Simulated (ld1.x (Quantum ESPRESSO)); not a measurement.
Pseudopotential generation for Cu

System: copper (Cu, Z = 29), core [Ar], reference valence 3d10 4s1 4p0, valence charge 11.
Method: ultrasoft potential, revPBE, scalar-relativistic, made with ld1.x (Quantum ESPRESSO) 7.5.

The input:
```
 &input
   title='Cu', zed=29., rel=1, dft='REVPBE', iswitch=3,
   config='[Ar] 3d10 4s1 4p0',
   nld=3, rlderiv=2.85, eminld=-2.0, emaxld=5.0, deld=0.02
 /
 &inputp
   pseudotype=3, tm=.true., lloc=-1, rcloc=2.45,
   nlcc=.false.,
   file_pseudopw='Cu.UPF', file_wfcaegen='ae.wfc', file_wfcncgen='nc.wfc', file_beta='beta', file_chi='chi', file_wfcusgen='us.wfc'
 /
6
4S  1  0   1.00   0.00  0.95  1.00  0.0
4S  1  0   0.00   0.05  0.95  1.00  0.0
4P  2  1   0.00   0.00  2.15  2.60  0.0
4P  2  1   0.00   4.45  2.15  2.60  0.0
3D  3  2  10.00   0.00  0.80  0.85  0.0
3D  3  2   0.00   0.95  0.80  0.85  0.0
 &test
   configts(1)='3d10 4s1 4p0'
 /
```

Hardware: 1 CPU thread, shared host.

Launched with:
```bash
ld1.x < Cu.in > Cu.out
```

Output:
```
     Program LD1 v.7.5
     --------------------------- All-electron run ----------------------------

     Cu
     scalar relativistic calculation

     atomic number is 29.00
     dft =REVPBE   lsd =0 sic =0 latt =0  beta=0.20 tr2=1.0E-14
     Exchange-correlation= REVPBE
                           (   1   4   4   4   0   0   0)
     mesh =1199 r(mesh) = 100.25372 a.u. xmin = -7.00 dx = 0.01250
     1 Ry =  13.60569312 eV, c = 137.03599908

     n l     nl                  e(Ry)          e(Ha)          e(eV)
     1 0     1S 1( 2.00)      -650.5975      -325.2988     -8851.8306
     2 0     2S 1( 2.00)       -78.0964       -39.0482     -1062.5558
     2 1     2P 1( 6.00)       -67.3874       -33.6937      -916.8520
     3 0     3S 1( 2.00)        -8.4318        -4.2159      -114.7201
     3 1     3P 1( 6.00)        -5.2997        -2.6498       -72.1059
     3 2     3D 1(10.00)        -0.3643        -0.1822        -4.9568
     4 0     4S 1( 1.00)        -0.3313        -0.1656        -4.5075
     4 1     4P 1( 0.00)        -0.0502        -0.0251        -0.6824

     final scf error:  7.7E-15 reached in  38 iterations

     Etot =   -3310.002596 Ry,   -1655.001298 Ha,  -45034.879561 eV

     Ekin =    3359.250309 Ry,    1679.625155 Ha,   45704.928832 eV
     Encl =   -7969.700117 Ry,   -3984.850058 Ha, -108433.294068 eV
     Eh   =    1435.829902 Ry,     717.914951 Ha,   19535.461027 eV
     Exc  =    -135.382691 Ry,     -67.691346 Ha,   -1841.975352 eV

     normalization and overlap integrals

     s(1S/1S) =  1.000000  <r> =   0.0521  <r2> =    0.0037  r(max) =   0.0341
     s(2S/2S) =  1.000000  <r> =   0.2351  <r2> =    0.0652  r(max) =   0.1960
     s(2P/2P) =  1.000000  <r> =   0.2064  <r2> =    0.0523  r(max) =   0.1585
     s(3S/3S) =  1.000000  <r> =   0.7118  <r2> =    0.5861  r(max) =   0.6112
     s(3P/3P) =  1.000000  <r> =   0.7494  <r2> =    0.6649  r(max) =   0.6189
     s(3D/3D) =  1.000000  <r> =   1.0467  <r2> =    1.5737  r(max) =   0.6036
     s(4S/4S) =  1.000000  <r> =   2.9526  <r2> =   10.3595  r(max) =   2.2710
     s(4P/4P) =  1.000000  <r> =   5.4268  <r2> =   36.7333  r(max) =   3.7442

     ------------------------ End of All-electron run ------------------------

     --------------------- Generating US pseudopotential ---------------------

      Generating local potential from pseudized AE potential:
      Matching radius rcloc =   2.4500

      Local pseudo, rcloc= 2.479 Estimated cut-off energy=     3.96 Ry

      Wfc   4S  rcut= 0.959  Using Troullier-Martins method
      Wfc-us  4S rcutus= 1.008  Estimated cut-off energy=    96.32 Ry

      Wfc   4S  rcut= 0.959  Using Troullier-Martins method
      Wfc-us  4S rcutus= 1.008  Estimated cut-off energy=    97.40 Ry

      Wfc   4P  rcut= 2.133  Using Troullier-Martins method
      Wfc-us  4P rcutus= 2.606  Estimated cut-off energy=    10.64 Ry
     Message from routine find_coeff:
     giving up minimization, the error is still 0.1283E+03

      Wfc   4P  rcut= 2.133  Using Troullier-Martins method
      Wfc-us  4P rcutus= 2.606  Estimated cut-off energy=    23.72 Ry

      Wfc   3D  rcut= 0.805  Using Troullier-Martins method
      Wfc-us  3D rcutus= 0.846  Estimated cut-off energy=   158.08 Ry

      Wfc   3D  rcut= 0.805  Using Troullier-Martins method
      Wfc-us  3D rcutus= 0.846  Estimated cut-off energy=   162.88 Ry

       Warning: n=1, l=0 expected 0 nodes, found 1
       Setting wfc to zero for this iteration
       (This warning will only be printed once per wavefunction)

       Zero norm: self consistency problem; state:  2 (l=  0, j=0.0)

     ------------------- End of pseudopotential generation -------------------

     --------------------------- All-electron run ----------------------------

     Cu
     scalar relativistic calculation

     atomic number is 29.00
     dft =REVPBE   lsd =0 sic =0 latt =0  beta=0.20 tr2=1.0E-14
     Exchange-correlation= REVPBE
                           (   1   4   4   4   0   0   0)
     mesh =1199 r(mesh) = 100.25372 a.u. xmin = -7.00 dx = 0.01250
     1 Ry =  13.60569312 eV, c = 137.03599908

     n l     nl                  e(Ry)          e(Ha)          e(eV)
     1 0     1S 1( 2.00)      -650.5975      -325.2988     -8851.8306
     2 0     2S 1( 2.00)       -78.0964       -39.0482     -1062.5558
     2 1     2P 1( 6.00)       -67.3874       -33.6937      -916.8520
     3 0     3S 1( 2.00)        -8.4318        -4.2159      -114.7201
     3 1     3P 1( 6.00)        -5.2997        -2.6498       -72.1059
     3 2     3D 1(10.00)        -0.3643        -0.1822        -4.9568
     4 0     4S 1( 1.00)        -0.3313        -0.1656        -4.5075
     4 1     4P 1( 0.00)        -0.0502        -0.0251        -0.6824

     final scf error:  7.7E-15 reached in  38 iterations

     Etot =   -3310.002596 Ry,   -1655.001298 Ha,  -45034.879561 eV

     Ekin =    3359.250309 Ry,    1679.625155 Ha,   45704.928832 eV
     Encl =   -7969.700117 Ry,   -3984.850058 Ha, -108433.294068 eV
     Eh   =    1435.829902 Ry,     717.914951 Ha,   19535.461027 eV
     Exc  =    -135.382691 Ry,     -67.691346 Ha,   -1841.975352 eV

     normalization and overlap integrals

     s(1S/1S) =  1.000000  <r> =   0.0521  <r2> =    0.0037  r(max) =   0.0341
     s(2S/2S) =  1.000000  <r> =   0.2351  <r2> =    0.0652  r(max) =   0.1960
     s(2P/2P) =  1.000000  <r> =   0.2064  <r2> =    0.0523  r(max) =   0.1585
     s(3S/3S) =  1.000000  <r> =   0.7118  <r2> =    0.5861  r(max) =   0.6112
     s(3P/3P) =  1.000000  <r> =   0.7494  <r2> =    0.6649  r(max) =   0.6189
     s(3D/3D) =  1.000000  <r> =   1.0467  <r2> =    1.5737  r(max) =   0.6036
     s(4S/4S) =  1.000000  <r> =   2.9526  <r2> =   10.3595  r(max) =   2.2710
     s(4P/4P) =  1.000000  <r> =   5.4268  <r2> =   36.7333  r(max) =   3.7442

     ------------------------ End of All-electron run ------------------------

     Computing logarithmic derivative in   2.86187
       Zero norm: self consistency problem; state:  2 (l=  0, j=0.0)

       Warning: n=3, l=2 expected 0 nodes, found 1
       Setting wfc to zero for this iteration
       (This warning will only be printed once per wavefunction)

       Zero norm: self consistency problem; state:  1 (l=  2, j=0.0)
       Zero norm: self consistency problem; state:  2 (l=  0, j=0.0)
       Zero norm: self consistency problem; state:  2 (l=  0, j=0.0)
       Zero norm: self consistency problem; state:  1 (l=  2, j=0.0)
       Zero norm: self consistency problem; state:  2 (l=  0, j=0.0)
       Zero norm: self consistency problem; state:  1 (l=  2, j=0.0)
       Zero norm: self consistency problem; state:  2 (l=  0, j=0.0)
       Zero norm: self consistency problem; state:  1 (l=  2, j=0.0)
       Zero norm: self consistency problem; state:  2 (l=  0, j=0.0)
       Zero norm: self consistency problem; state:  1 (l=  2, j=0.0)
       Zero norm: self consistency problem; state:  2 (l=  0, j=0.0)

 %%%%%%%%%%%%%%%%%%%%%%%%%%%%%%%%%%%%%%%%%%%%%%%%%%%%%%%%%%%%%%%%%%%%%%%%%%%%%%
     Error in routine run_pseudo (1):
     Errors in PS-KS equation
 %%%%%%%%%%%%%%%%%%%%%%%%%%%%%%%%%%%%%%%%%%%%%%%%%%%%%%%%%%%%%%%%%%%%%%%%%%%%%%

     stopping ...
```

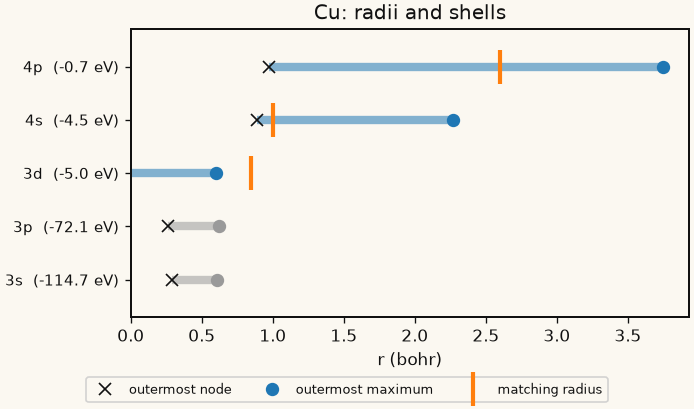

Figure 1. Outer shells of the all-electron reference atom: each bar runs from the outermost node (or the nucleus) to the outermost maximum of u(r); the tick is the radius chosen for the pseudo-wave. Shells without a tick have no pseudo-wave of their own. Levels, nodes and maxima are from ld1.x, scalar-relativistic.

- Radii against the shells: 3d: 0.85 bohr, outside the maximum; 4s: 1.00 bohr, between node and maximum; 4p: 2.60 bohr, between node and maximum.

Outcome:

| quantity | value |
| --- | --- |
| outcome | ended with an error |
| wall time | 0.58 s |

What went wrong:

The generator stopped with the message “run_pseudo: Errors in PS-KS equation”. In words: the pseudo-atom solver did not find the valence states with the expected number of nodes, which is the usual sign of a ghost state.
